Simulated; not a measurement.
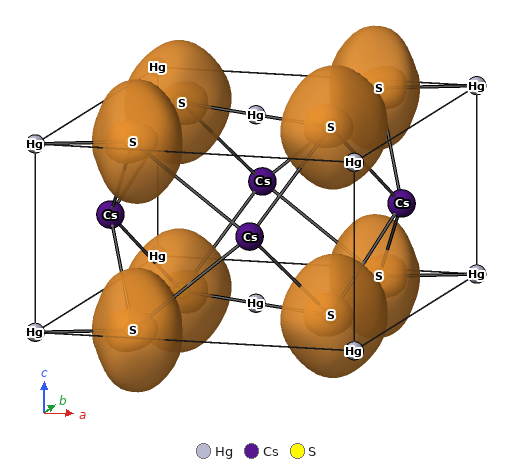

*Cs$_{2}$HgS$_{2}$. Isosurface of the ELF at 0.7 (orange), seen slightly off an axis. Core shells are left out. Sticks mark near contacts.*

Space group Pbam; built by placing these elements on a known structure type; not relaxed (largest force 0.6 eV/Å).

Theory: DFT, PAW plane waves, r2SCAN.

Core electrons are frozen (PAW), and the valence fields are smoothed inside the atomic spheres.

Q: Where are the electrons localised?

A: The surface consists of four regions wrapped around S (the valence shell of each), counted in one cell of 10 atoms. Any copies at cell faces, edges or corners count once.

Values along some short contacts:
Hg–S (2.36 Å): the ELF peaks at about 0.75 in the valence shell of S, 0.8 Å from its nucleus, and is about 0.45 at the midpoint. Cs–S (3.57 Å): the ELF is about 0.05 at the midpoint: a largely ionic contact.

Run time: the run behind this (10 atoms in its input) took 4.5 min (wall time) on one thread (processor not recorded). The program was a development build.
